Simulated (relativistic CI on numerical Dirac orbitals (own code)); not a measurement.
**Relativistic CI calculation for Db²⁵⁺**

- system: Db²⁵⁺.
- method: Dirac-Coulomb-Breit CI, KLI orbitals optimised for each configuration, model QED (radiative potential, 1s self-energy scaled to tabulated hydrogen-like ionisation energies) (relativistic CI on numerical Dirac orbitals, in-house)

**Input file**
```
atom Db  Z=105  charge=25  electrons=80
nucleus A=268  rms_radius_fm=5.9599
hamiltonian dirac-coulomb  breit=on  qed=on  c_scale=1
orbitals kli  potential=per-configuration
slater_scale 1
correlation none
mixing on
configurations
  [Xe] 4f14 5d10 5f 6s
  [Xe] 4f14 5d10 5f2
  [Xe] 4f14 5d10 6s2
  [Xe] 4f14 5d10 5f 6p
  [Xe] 4f14 5d10 6s 6p
  [Xe] 4f14 5d10 5f 6d
  [Xe] 4f14 5d10 5g 6s
  [Xe] 4f14 5d10 6p2
  [Xe] 4f14 5d9 5f2 6s
  [Xe] 4f14 5d10 5f 6f
  [Xe] 4f14 5d10 6s 6d
  [Xe] 4f14 5d10 6p 6d
  [Xe] 4f14 5d9 5f 6s2
  [Xe] 4f14 5d10 5f 5g
  [Xe] 4f14 5d10 5g 6p
  [Xe] 4f14 5d10 5f 6g
  [Xe] 4f14 5d9 5f 5g 6s
  [Xe] 4f14 5d10 6s 7s
  [Xe] 4f14 5d10 5f 7s
  [Xe] 4f14 5d10 6p 6f
  [Xe] 4f14 5d10 6s 6f
  [Xe] 4f14 5d10 6d2
  [Xe] 4f14 5d10 5g 6d
  [Xe] 4f14 5d9 5f 6s 6p
  [Xe] 4f14 5d10 6s 7p
  [Xe] 4f14 5d10 5g2
  [Xe] 4f14 5d10 5f 7p
end
```

Hardware: 1 thread of Intel Xeon (Granite Rapids), 64 GiB of memory available, shared host.

Launched within a batch (the task file carries these settings):
```bash
python <driver script> task.json out
```

The program writes its results to a structured record and prints no log; tables and figures of this report are taken from that record.

**The lowest 45 levels**

| Configuration | Level | E (eV) | LS purity (%) | Landé g | Lifetime (s; – stable or not computed) |
| --- | --- | --- | --- | --- | --- |
| 6s² | ¹S₀ | 0 | 97 | – | – |
| 5f 6s | ³F°₂ | 1.871 | 100 | 0.663 | 1.4×10¹³ |
| 5f 6s | [5f₅/₂ 6s] J = 3 | 2.437 | 71 | 1.057 | 5.7×10⁻¹ |
| 5f² | [(5f₅/₂)²] J = 4 | 4.461 | 82 | 0.838 | 5.9×10⁻² |
| 5f² | [(5f₅/₂)²] J = 2 | 6.179 | 75 | 0.758 | 5.7×10⁻⁵ |
| 5f 6s | ³F°₄ | 7.008 | 100 | 1.248 | 1.0×10⁻³ |
| 5f 6s | [5f₇/₂ 6s] J = 3 | 8.213 | 71 | 1.021 | 2.4×10⁻⁴ |
| 5f² | ³H₅ | 9.311 | 100 | 1.031 | 7.7×10⁻⁴ |
| 5f² | [5f₅/₂ 5f₇/₂] J = 4 | 10.24 | 45 | 1.067 | 1.5×10⁻⁴ |
| 5f² | ³F₃ | 10.33 | 100 | 1.081 | 4.6×10⁻⁵ |
| 5f² | [(5f₅/₂)²] J = 0 | 11.06 | 81 | – | 4.8×10⁻¹ |
| 5f² | ³H₆ | 12.38 | 65 | 1.106 | 4.5×10⁻³ |
| 5f² | [5f₅/₂ 5f₇/₂] J = 2 | 12.92 | 46 | 1.164 | 1.7×10⁻⁵ |
| 5f² | ³P₁ | 14.16 | 100 | 1.499 | 2.2×10⁻³ |
| 5f² | [(5f₇/₂)²] J = 4 | 15.53 | 59 | 1.139 | 3.6×10⁻⁵ |
| 5f² | ¹I₆ | 16.14 | 65 | 1.056 | 6.6×10⁻⁴ |
| 5f² | [(5f₇/₂)²] J = 2 | 18.43 | 51 | 1.237 | 1.5×10⁻⁶ |
| 5f² | [(5f₇/₂)²] J = 0 | 24.02 | 80 | – | 2.0×10⁻⁴ |
| 6s 6p | ³P°₀ | 39.20 | 100 | – | 1.6×10⁻⁶ |
| 6s 6p | [6s 6p₁/₂] J = 1 | 42.10 | 73 | 1.362 | 1.6×10⁻¹⁰ |
| 5f 6p | [5f₅/₂ 6p₁/₂] J = 3 | 42.95 | 72 | 0.826 | 6.7×10⁻¹¹ |
| 5f 6p | [5f₅/₂ 6p₁/₂] J = 2 | 44.39 | 48 | 0.873 | 6.3×10⁻¹¹ |
| 5f 6p | [5f₇/₂ 6p₁/₂] J = 3 | 48.76 | 51 | 1.192 | 6.5×10⁻¹¹ |
| 5f 6p | [5f₇/₂ 6p₁/₂] J = 4 | 49.38 | 42 | 1.086 | 6.2×10⁻¹¹ |
| 6p² | [(6p₁/₂)²] J = 0 | 84.80 | 69 | – | 2.9×10⁻¹¹ |
| 6s 6p | ³P°₂ | 92.72 | 100 | 1.499 | 4.3×10⁻⁸ |
| 5f 6p | [5f₅/₂ 6p₃/₂] J = 3 | 94.36 | 45 | 0.981 | 6.4×10⁻¹² |
| 5f 6p | [5f₅/₂ 6p₃/₂] J = 2 | 95.58 | 48 | 0.902 | 6.3×10⁻¹² |
| 5f 6p | [5f₅/₂ 6p₃/₂] J = 4 | 96.28 | 57 | 1.065 | 6.2×10⁻¹² |
| 5f 6p | ³D₁ | 96.97 | 99 | 0.496 | 6.1×10⁻¹² |
| 6s 6p | [6s 6p₃/₂] J = 1 | 97.68 | 71 | 1.135 | 4.5×10⁻¹² |
| 5f 6p | [5f₇/₂ 6p₃/₂] J = 3 | 100.3 | 45 | 1.158 | 6.4×10⁻¹² |
| 5f 6p | [5f₇/₂ 6p₃/₂] J = 4 | 100.4 | 57 | 1.143 | 6.2×10⁻¹² |
| 5f 6p | ³G₅ | 100.9 | 99 | 1.198 | 6.1×10⁻¹² |
| 5f 6p | [5f₇/₂ 6p₃/₂] J = 2 | 102.8 | 57 | 1.050 | 6.3×10⁻¹² |
| 6p² | ³P₁ | 134.6 | 98 | 1.499 | 5.4×10⁻¹² |
| 6p² | [6p₁/₂ 6p₃/₂] J = 2 | 135.8 | 62 | 1.167 | 7.9×10⁻¹² |
| 6s 6d | ³D₁ | 155.9 | 99 | 0.498 | 1.7×10⁻¹² |
| 6s 6d | [6s 6d₃/₂] J = 2 | 157.1 | 75 | 1.130 | 1.7×10⁻¹² |
| 5f 6d | [5f₅/₂ 6d₃/₂] J = 4 | 157.3 | 77 | 0.847 | 2.0×10⁻¹² |
| 5f 6d | [5f₅/₂ 6d₃/₂] J = 3 | 157.4 | 74 | 0.820 | 1.2×10⁻¹² |
| 5f 6d | [5f₅/₂ 6d₃/₂] J = 2 | 157.4 | 61 | 0.814 | 1.5×10⁻¹² |
| 5f 6d | [5f₅/₂ 6d₃/₂] J = 1 | 159.9 | 54 | 0.806 | 1.5×10⁻¹² |
| 5f 6d | [5f₇/₂ 6d₃/₂] J = 4 | 162.0 | 41 | 1.060 | 1.5×10⁻¹² |
| 5f 6d | [5f₇/₂ 6d₃/₂] J = 3 | 162.8 | 57 | 1.138 | 1.5×10⁻¹² |

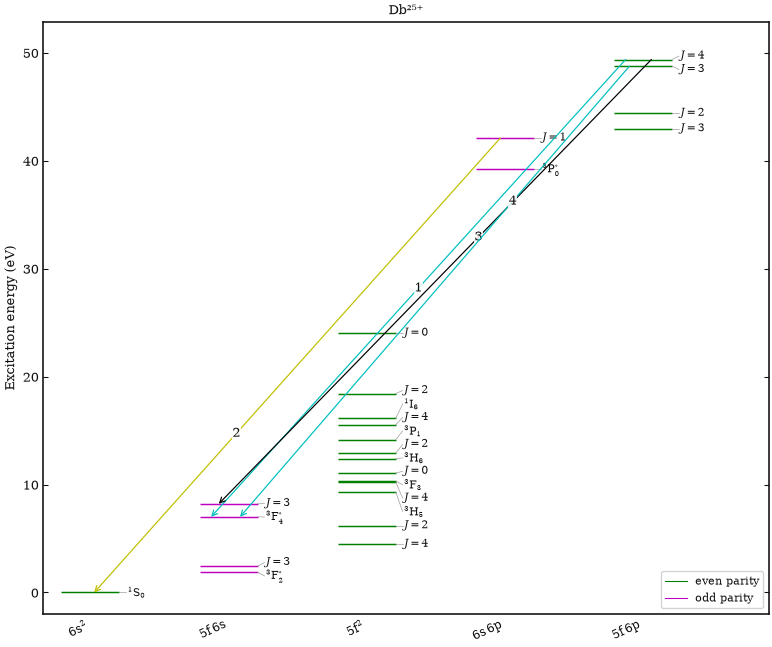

**Figure 1.** Levels of Db²⁵⁺ with 4 numbered transitions. Rates are at computed energies, in the length gauge.

| No. | Upper | Lower | Type | λ (vacuum) | A (s⁻¹) |
| --- | --- | --- | --- | --- | --- |
| 1 | 5f 6p [5f₇/₂ 6p₁/₂] J = 4 | 5f 6s ³F°₄ | E1 | 29.26 nm | 7.4×10⁹ |
| 2 | 6s 6p [6s 6p₁/₂] J = 1 | 6s² ¹S₀ | E1 | 29.45 nm | 6.4×10⁹ |
| 3 | 5f 6p [5f₇/₂ 6p₁/₂] J = 4 | 5f 6s [5f₇/₂ 6s] J = 3 | E1 | 30.12 nm | 8.3×10⁹ |
| 4 | 5f 6p [5f₇/₂ 6p₁/₂] J = 3 | 5f 6s ³F°₄ | E1 | 29.69 nm | 1.1×10¹⁰ |

Line 4 has the largest rate; it falls in the extreme ultraviolet region.

**Key numbers**

| quantity | value |
| --- | --- |
| outcome | converged |
| lowest level | 5d¹⁰ 6s² ¹S₀ |
| first excited level | 5d¹⁰ 5f 6s ³F°₂, 15,092 cm⁻¹ |
| ionisation energy | 600.880 eV |
| levels computed | 1229 |
| SCF iterations | 217 |
| wall time | 3.3 s |

**Notes**

To bear in mind: low levels that differ in the count of f electrons can be misplaced by several ten thousand cm⁻¹; only a limited list of configurations is included, so lower levels can be missing; first configuration taken from a lighter isoelectronic ion.
